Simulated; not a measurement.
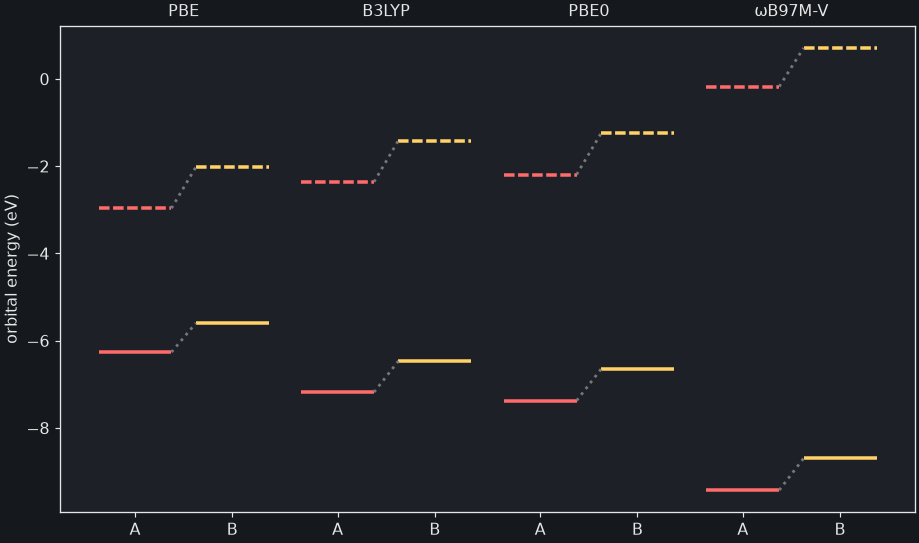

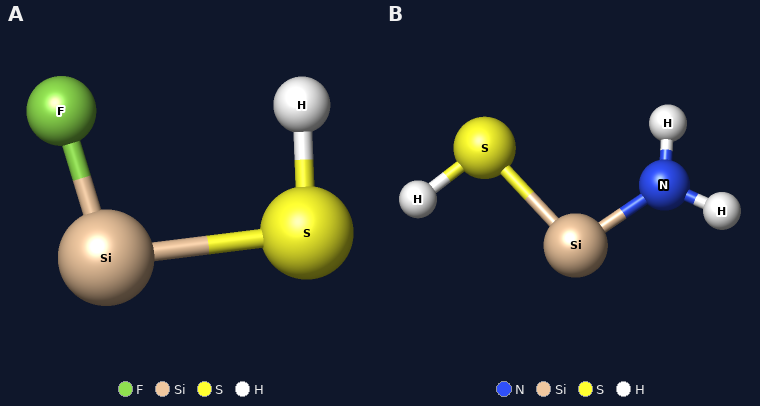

One change: A, SiHSF (SMILES F[Si]S), becomes B, SiNH₃S (SMILES N[Si]S). F on Si is replaced by NH₂. HOMO (solid) and LUMO (dashed) computed in def2-TZVPP at PBE0-D4/def2-TZVP geometries, both minima by their frequencies, gas phase. Empty levels above zero depend strongly on the basis.

### What does the change do to HOMO and LUMO?

PBE: the HOMO rises by 0.66 eV, the LUMO rises by 0.94 eV, and the separation goes from 3.30 to 3.58 eV. B3LYP: the HOMO rises by 0.71 eV, the LUMO rises by 0.95 eV, and the separation goes from 4.82 to 5.06 eV. PBE0: the HOMO rises by 0.72 eV, the LUMO rises by 0.94 eV, and the separation goes from 5.18 to 5.40 eV. ωB97M-V: the HOMO rises by 0.73 eV, the LUMO rises by 0.89 eV, and the separation goes from 9.25 to 9.41 eV.

### Do the functionals agree on the effect?

They agree on the direction for both levels; the HOMO shift lies between 0.66 and 0.73 eV and the LUMO shift between 0.89 and 0.95 eV, while the separations themselves differ by up to 6.0 eV between functionals.
